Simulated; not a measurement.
Ti with charge +1.25 in the configuration 1s1.75 2s2 2p6 3s2 3p6 3d2 4s1 (1s: 1 up, 0.75 down, 3d: 2 up, 0 down, 4s: 1 up, 0 down). Theory: non-relativistic Kohn-Sham, SCAN, spin-polarised, spherical densities, point nucleus (computed with the in-house radial solver).

```
Z 22
configuration 1s1 1s0.75 2s2 2p6 3s2 3p6 3d2 4s1
relativity non-relativistic
functional scan,scan
spin polarised
nucleus point
```

Launched within a batch that task.json describes:
```bash
python run_ks.py task.json out
```

Wanted: the electron density ρ(r) on a logarithmic scale.

The density falls from 5800 electrons/bohr³ at the inner end (r = 0.0023 bohr) to 0.001 at r = 4.07 bohr, a common measure of the size of an atom or ion. The highest occupied orbital, 4s up (⟨r⟩ = 3.01 bohr, −13.3 eV), is also the most diffuse and sets the fall-off far out: over the last part drawn ln ρ falls by 1.9 per bohr, against 2√(−2ε) = 2.0 for the pure exponential. At the nucleus d ln ρ/dr is −44 per bohr, near the cusp value −2Z = −44. The steps in the slope mark the shells; the radial density has its minima at 0.10 and 0.56 bohr.

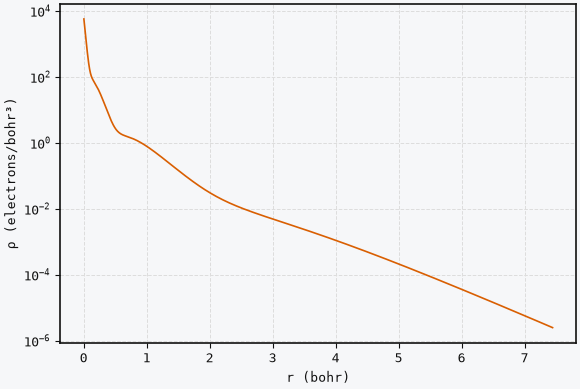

Time and hardware: the run behind this took 0.22 s (wall time) on one thread of Intel Xeon Platinum 8559C. The host was shared with other jobs.
